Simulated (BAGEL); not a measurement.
**NEVPT2(10,8)/aug-cc-pVTZ (density fitting with cc-pvqz-jkfit) run of CF+ (SMILES [C+]F)**

Aim: the vertical singlet–triplet gap of CF+ at NEVPT2(10,8)/aug-cc-pVTZ (density fitting with cc-pvqz-jkfit), from 2 runs. 

The results are computed with BAGEL 1.2.2.

2 further runs of the same task are left out: 2 set aside as unsound or not needed.

**1. Starting point**

The species is CF+ (2 atoms), meant as a singlet with charge +1. SMILES: `[C+]F`. The shape is that of a PBE0-D4/def2-TZVP optimisation.

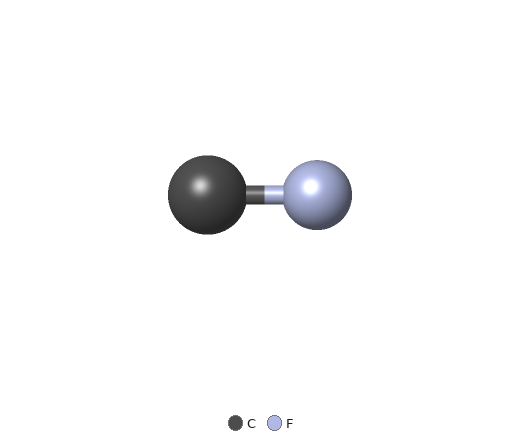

The structure, seen from a chosen angle (carbon dark grey, fluorine light blue).

**2. The energy at NEVPT2(10,8)/aug-cc-pVTZ (density fitting with cc-pvqz-jkfit)**

Input file input.json:

```json
{ "bagel" : [

{
  "title" : "molecule",
  "basis" : "aug-cc-pvtz.json",
  "df_basis" : "cc-pvqz-jkfit",
  "angstrom" : true,
  "geometry" : [
    { "atom" : "C", "xyz" : [    0.492270,   -0.160830,    0.253170 ] },
    { "atom" : "F", "xyz" : [   -0.492270,    0.160830,   -0.253170 ] }
  ]
},
{ "title" : "hf", "charge" : 1 },
{ "title" : "nevpt2", "nstate" : 1, "nact" : 8, "nclosed" : 2, "charge" : 1, "maxiter" : 200, "natocc" : true, "ncore" : 2 },
{ "title" : "print", "file" : "orbitals.molden", "orbitals" : true }

]}
```

The basis set aug-cc-pVTZ is read from a file made from the Basis Set Exchange's data (not shown).

Command:

```
$ BAGEL_NUM_THREADS=1 BAGEL input.json > input.out
```

Output:

```text
* using 1 threads per process

  ===============================================================
  ===============================================================

  *** Geometry ***

  { "atom" : "C", "xyz" : [      0.930255,     -0.303925,      0.478422 ] },
  { "atom" : "F", "xyz" : [     -0.930255,      0.303925,     -0.478422 ] },

  Number of auxiliary basis functions:      212

  Since a DF basis is specified, we compute 2- and 3-index integrals:
    o Being stored without compression. Storage requirement is 0.014 GB

  Number of basis functions:       92
  Number of electrons      :       15

    * METHOD: MOLECULE                             0.07

  *** RHF ***

  === Nuclear Repulsion ===
    24.7859488034

      * DIIS with orbital gradients will be used.

[... 6 lines left out ...]
    * SCF iteration converged.
[... 1 line left out ...]
    * Permanent dipole moment:
[... 23 lines left out ...]
    * Second-order optimization converged. *
[... 1 line left out ...]
     guess   0:   closed 11111...             open ........

  === FCI iteration ===

      0  0      -136.89625611     1.18e-02      0.00
      1  0      -137.01391620     4.23e-03      0.00
      2  0      -137.02463707     1.34e-03      0.00
[... 10 lines of this table left out ...]
     13  0 *    -137.02594821     8.35e-11      0.00

     * ci vector, state   0, <S^2> = -0.0000
       22222...     0.9792669581
       2222.2..    -0.0731957990
       222.2.2.    -0.0731957990
       22.22..2    -0.0561659720
       222baba.    -0.0534086294
       222abab.    -0.0534086294

  === DF-NEVPT2 calculation ===

    * 3-index integral transformation done
    * assembly done

      NEVPT2 correlation energy:   -0.2035882312      0.06

          (+0)      0.0000000000
          (+0)'     0.0000000000
          (+1)      0.0000000000
          (+1)'     0.0000000000
          (+2)      0.0000000000
          (-1)      0.0000000000
          (-1)'    -0.0709426963
          (-2)     -0.1326455349

      NEVPT2 total energy:       -137.2295364411

    * METHOD: NEVPT2                              14.48

    * METHOD: PRINT                                0.04

  ===============================================================
```

Wall time 15 s (1 thread of AMD EPYC 7R43 (Zen 3), shared host); peak memory 0.52 GiB.

**3. The triplet, same level**

Input file input.json:

```json
{ "bagel" : [

{
  "title" : "molecule",
  "basis" : "aug-cc-pvtz.json",
  "df_basis" : "cc-pvqz-jkfit",
  "angstrom" : "true",
  "geometry" : [
    { "atom" : "C", "xyz" : [       0.492270,      -0.160830,       0.253170 ] },
    { "atom" : "F", "xyz" : [      -0.492270,       0.160830,      -0.253170 ] }
  ]
},

{
  "title" : "hf",
  "charge" : 1
},

{
  "title" : "casscf",
  "nstate" : 1,
  "nact" : 8,
  "nclosed" : 2,
  "charge" : 1,
  "nspin" : 2,
  "maxiter" : 200,
  "natocc" : "true"
},

{
  "title" : "nevpt2",
  "nstate" : 1,
  "nact" : 8,
  "nclosed" : 2,
  "charge" : 1,
  "nspin" : 2,
  "maxiter" : 200,
  "natocc" : "true",
  "ncore" : 2
},

{
  "title" : "print",
  "file" : "orbitals.molden",
  "orbitals" : "true"
}

]}
```

The basis set aug-cc-pVTZ is read from a file made from the Basis Set Exchange's data (not shown).

Command:

```
$ BAGEL_NUM_THREADS=1 BAGEL input.json > input.out
```

Output:

```text
* using 1 threads per process

  ===============================================================
  ===============================================================

  *** Geometry ***

  { "atom" : "C", "xyz" : [      0.930255,     -0.303925,      0.478422 ] },
  { "atom" : "F", "xyz" : [     -0.930255,      0.303925,     -0.478422 ] },

  Number of auxiliary basis functions:      212

  Since a DF basis is specified, we compute 2- and 3-index integrals:
    o Being stored without compression. Storage requirement is 0.014 GB

  Number of basis functions:       92
  Number of electrons      :       15

    * METHOD: MOLECULE                             0.07

  *** RHF ***

  === Nuclear Repulsion ===
    24.7859488034

      * DIIS with orbital gradients will be used.

[... 6 lines left out ...]
    * SCF iteration converged.
[... 1 line left out ...]
    * Permanent dipole moment:
[... 22 lines left out ...]
    * Second-order optimization converged. *
[... 1 line left out ...]
     guess   0:   closed 1111....             open ....11..

  === FCI iteration ===

      0  0      -136.75998878     1.11e-02      0.00
      1  0      -136.83562358     3.73e-03      0.00
      2  0      -136.84283099     1.13e-03      0.00
[... 13 lines of this table left out ...]
     16  0 *    -136.84365387     6.58e-11      0.00

     * ci vector, state   0, <S^2> = 2.0000
       2222aa..     0.9833951768
       222.aa2.    -0.0912407574
       22.2aa.2    -0.0560275365
       22abaaab     0.0510402886

    * METHOD: CASSCF                               2.90

    * freezing 2 orbitals

  === DF-NEVPT2 calculation ===

    * 3-index integral transformation done
    * assembly done

      NEVPT2 correlation energy:   -0.2190176376      0.06

          (+0)      0.0000000000
          (+0)'     0.0000000000
          (+1)      0.0000000000
          (+1)'     0.0000000000
          (+2)      0.0000000000
          (-1)      0.0000000000
          (-1)'    -0.0746470176
          (-2)     -0.1443706200

      NEVPT2 total energy:       -137.0626715044

    * METHOD: NEVPT2                               6.46

    * METHOD: PRINT                                0.04

  ===============================================================
```

It took 10 s on 1 thread of AMD EPYC 7R43 (Zen 3), shared host; peak memory 0.5 GiB.

**4. Summary of results**

Level: NEVPT2(10,8)/aug-cc-pVTZ (density fitting with cc-pvqz-jkfit), 2 core orbitals frozen.

```
                                        quantity          value
                           singlet: total energy  -137.22954 Eh
                           triplet: total energy  -137.06267 Eh
vertical energy of the triplet above the singlet       4.541 eV
```

In words: At this shape the triplet lies 4.54 eV (105 kcal/mol) above the singlet.
